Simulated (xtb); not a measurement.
**CH₅BGeO: frequency calculation (part 1 of 2)**

The run: frequency calculation of CH₅BGeO, SMILES [BH2][GeH]1[CH2][O]1. Method and program: GFN2-xTB (xtb 6.7.1).

The geometry was optimised with GFN2-xTB.

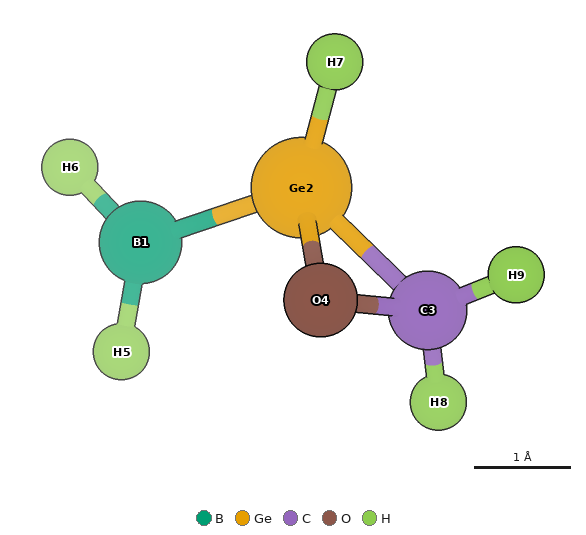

*The structure (ball-and-stick view, seen at a tilt; atoms are numbered from 1 in the order of the input). Sticks mark near contacts.*

Bond lengths as drawn: B–Ge 1.97 Å, B–H 1.16 Å, C–Ge 1.93 Å, C–H 1.09 Å, C–O 1.38 Å, Ge–H 1.52 Å and Ge–O 1.85 Å.

## Input (struc.xyz)
```
9

B     -0.65588200     1.76520200    -0.07264200
Ge     0.64888200     0.29120200     0.03219100
C      0.12422900    -1.54715800    -0.24441400
O     -0.23365600    -1.02204700     0.98375400
H     -1.77040200     1.50516200    -0.28600300
H     -0.30854300     2.87362900    -0.00023500
H      2.01213700     0.24507200     0.69710500
H     -0.70798800    -1.79450500    -0.89858800
H      0.89122300    -2.31654600    -0.21117700
```

## File detailed.inp
```
$hess
   sccacc=0.005
$end
```

Launched with:
```bash
xtb struc.xyz --input detailed.inp --hess --gfn 2 --parallel 1 > out.txt 2> xtb.err
```

## The program's output
```
* xtb version 6.7.1
   ID    Z sym.   atoms
    1    5 B      1
    2   32 Ge     2
    3    6 C      3
    4    8 O      4
    5    1 H      5-9

           -------------------------------------------------
          |                Calculation Setup                |
           -------------------------------------------------

          program call               : xtb struc.xyz --input detailed.inp --hess --gfn 2 --parallel 1
          coordinate file            : struc.xyz
          omp threads                :                     1

           -------------------------------------------------
          |                 G F N 2 - x T B                 |
           -------------------------------------------------

      * Hamiltonian:
        H0-scaling (s, p, d)           1.850000    2.230000    2.230000
        zeta-weighting                 0.500000
      * Dispersion:
        s8                             2.700000
        a1                             0.520000
        a2                             5.000000
        s9                             5.000000
      * Repulsion:
        kExp                           1.500000    1.000000
        rExp                           1.000000
      * Coulomb:
        alpha                          2.000000
        third order                    shell-resolved
        anisotropic                    true
        a3                             3.000000
        a5                             4.000000
        cn-shift                       1.200000
        cn-exp                         4.000000
        max-rad                        5.000000

          ...................................................
          :                      SETUP                      :
          :.................................................:
          :  # basis functions                  27          :
          :  # atomic orbitals                  26          :
          :  # shells                           14          :
          :  # electrons                        22          :
          :  max. iterations                   250          :
          :  Hamiltonian                  GFN2-xTB          :
          :  restarted?                      false          :
          :  GBSA solvation                  false          :
          :  PC potential                    false          :
          :  electronic temp.          300.0000000     K    :
          :  accuracy                    1.0000000          :
          :  -> integral cutoff          0.2500000E+02      :
          :  -> integral neglect         0.1000000E-07      :
          :  -> SCF convergence          0.1000000E-05 Eh   :
          :  -> wf. convergence          0.1000000E-03 e    :
          :  Broyden damping             0.4000000          :
          :  net charge                          0          :
          :  unpaired electrons                  0          :
          ...................................................

 iter      E             dE          RMSdq      gap      omega  full diag
   1    -11.3389523 -0.113390E+02  0.123E+01    3.84       0.0  T
   2    -10.0000856  0.133887E+01  0.168E+01    1.22       1.0  T
   3    -11.7194091 -0.171932E+01  0.861E+00    3.88       1.0  T
   4    -11.9115766 -0.192167E+00  0.484E+00    2.60       1.0  T
   5    -11.9297544 -0.181778E-01  0.430E+00    2.24       1.0  T
   6    -11.9315359 -0.178144E-02  0.265E+00    1.85       1.0  T
   7    -11.9337042 -0.216836E-02  0.160E+00    1.69       1.0  T
   8    -11.9485347 -0.148305E-01  0.507E-01    1.97       1.0  T
   9    -11.9491615 -0.626726E-03  0.403E-01    1.99       1.0  T
  10    -11.9499995 -0.838069E-03  0.113E-01    2.07       1.0  T
  11    -11.9500825 -0.829172E-04  0.537E-02    2.09       1.0  T
  12    -11.9500921 -0.968339E-05  0.145E-02    2.10       2.3  T
  13    -11.9500921  0.347759E-07  0.153E-02    2.10       2.2  T
  14    -11.9500936 -0.153200E-05  0.353E-03    2.10       9.5  T
  15    -11.9500937 -0.528151E-07  0.192E-03    2.10      17.4  T
  16    -11.9500937 -0.226223E-07  0.277E-04    2.10     120.2  T
  17    -11.9500937 -0.563499E-09  0.187E-05    2.10    1786.8  T

   *** convergence criteria satisfied after 17 iterations ***

         #    Occupation            Energy/Eh            Energy/eV
      -------------------------------------------------------------
         1        2.0000           -0.6816277             -18.5480
       ...           ...                  ...                  ...
         5        2.0000           -0.5184581             -14.1080
         6        2.0000           -0.5110628             -13.9067
         7        2.0000           -0.4782646             -13.0142
         8        2.0000           -0.4601349             -12.5209
         9        2.0000           -0.4283734             -11.6566
        10        2.0000           -0.4033434             -10.9755
        11        2.0000           -0.3836588             -10.4399 (HOMO)
        12                         -0.3065013              -8.3403 (LUMO)
        13                         -0.1983359              -5.3970
        14                         -0.0870960              -2.3700
        15                         -0.0616846              -1.6785
        16                          0.0204980               0.5578
       ...                                ...                  ...
        26                          1.1747028              31.9653
      -------------------------------------------------------------
                  HL-Gap            0.0771576 Eh            2.0996 eV
             Fermi-level           -0.3450801 Eh           -9.3901 eV

 SCC (total)                   0 d,  0 h,  0 min,  0.015 sec
 SCC setup                      ...        0 min,  0.000 sec (  1.118%)
 Dispersion                     ...        0 min,  0.000 sec (  0.497%)
 classical contributions        ...        0 min,  0.000 sec (  0.166%)
 integral evaluation            ...        0 min,  0.001 sec (  9.714%)
 iterations                     ...        0 min,  0.010 sec ( 66.924%)
 molecular gradient             ...        0 min,  0.003 sec ( 20.002%)
 printout                       ...        0 min,  0.000 sec (  1.391%)

         :::::::::::::::::::::::::::::::::::::::::::::::::::::
         ::                     SUMMARY                     ::
         :::::::::::::::::::::::::::::::::::::::::::::::::::::
         :: total energy             -11.858786263218 Eh    ::
         :: gradient norm              0.000032729250 Eh/a0 ::
         :: HOMO-LUMO gap              2.099564512913 eV    ::
         ::.................................................::
         :: SCC energy               -11.950091730565 Eh    ::
         :: -> isotropic ES            0.039052106076 Eh    ::
         :: -> anisotropic ES          0.001393482168 Eh    ::
         :: -> anisotropic XC         -0.000209032315 Eh    ::
         :: -> dispersion             -0.004168195621 Eh    ::
         :: repulsion energy           0.091305467347 Eh    ::
         :: add. restraining           0.000000000000 Eh    ::
         :: total charge               0.000000000000 e     ::
         :::::::::::::::::::::::::::::::::::::::::::::::::::::

           -------------------------------------------------
          |                Numerical Hessian                |
           -------------------------------------------------
step length          :   0.00500
SCC accuracy         :   0.00500
Hessian scale factor :   1.00000
frozen atoms in %    :   0.00000    0
RMS gradient         :   0.00003
estimated CPU  time      0.01 min

writing file <hessian>.

 projected vibrational frequencies (cm⁻¹)
eigval :       -0.00    -0.00    -0.00     0.00     0.00     0.00
eigval :       87.07   143.19   262.98   397.31   503.37   591.38
eigval :      620.73   644.11   691.10   730.00   750.26   988.01
eigval :     1110.96  1116.21  1129.28  1437.01  1871.77  2673.19
eigval :     2730.20  2958.81  2961.13
           -------------------------------------------------
          |                Property Printout                |
           -------------------------------------------------

    * Orbital Energies and Occupations

         #    Occupation            Energy/Eh            Energy/eV
      -------------------------------------------------------------
         1        2.0000           -0.6816276             -18.5480
         2        2.0000           -0.6174261             -16.8010
         3        2.0000           -0.5937441             -16.1566
         4        2.0000           -0.5277587             -14.3610
         5        2.0000           -0.5184582             -14.1080
         6        2.0000           -0.5110628             -13.9067
         7        2.0000           -0.4782646             -13.0142
         8        2.0000           -0.4601350             -12.5209
         9        2.0000           -0.4283735             -11.6566
        10        2.0000           -0.4033433             -10.9755
        11        2.0000           -0.3836588             -10.4399 (HOMO)
        12                         -0.3065014              -8.3403 (LUMO)
        13                         -0.1983359              -5.3970
        14                         -0.0870960              -2.3700
        15                         -0.0616846              -1.6785
        16                          0.0204980               0.5578
        17                          0.1140394               3.1032
        18                          0.1357289               3.6934
        19                          0.1712576               4.6602
        20                          0.2240309               6.0962
        21                          0.2531199               6.8877
        22                          0.3215450               8.7497
       ...                                ...                  ...
        26                          1.1747028              31.9653
      -------------------------------------------------------------
                  HL-Gap            0.0771574 Eh            2.0996 eV
             Fermi-level           -0.3450801 Eh           -9.3901 eV

     #   Z          covCN         q      C6AA      α(0)
     1   5 B        2.844     0.239    17.702     7.026
     2  32 Ge       3.558     0.136   170.227    23.484
     3   6 C        3.594     0.057    20.216     6.510
     4   8 O        1.622    -0.379    20.465     6.106
     5   1 H        0.941    -0.049     4.058     3.149
     6   1 H        0.941    -0.067     4.539     3.331
     7   1 H        0.934    -0.001     3.066     2.738
     8   1 H        0.925     0.029     2.601     2.522
     9   1 H        0.925     0.035     2.510     2.478

 Mol. C6AA /au·bohr⁶  :       1236.778839
 Mol. C8AA /au·bohr⁸  :      51392.259233
 Mol. α(0) /au        :         57.343197

Wiberg/Mayer (AO) data.
largest (>0.10) Wiberg bond orders for each atom
```

Run time: the xtb run behind this (9 atoms in its input) needed 0.77 s of wall time on one thread of Intel Xeon at 2.5 GHz (Skylake/Cascade Lake). The host was shared with other jobs.
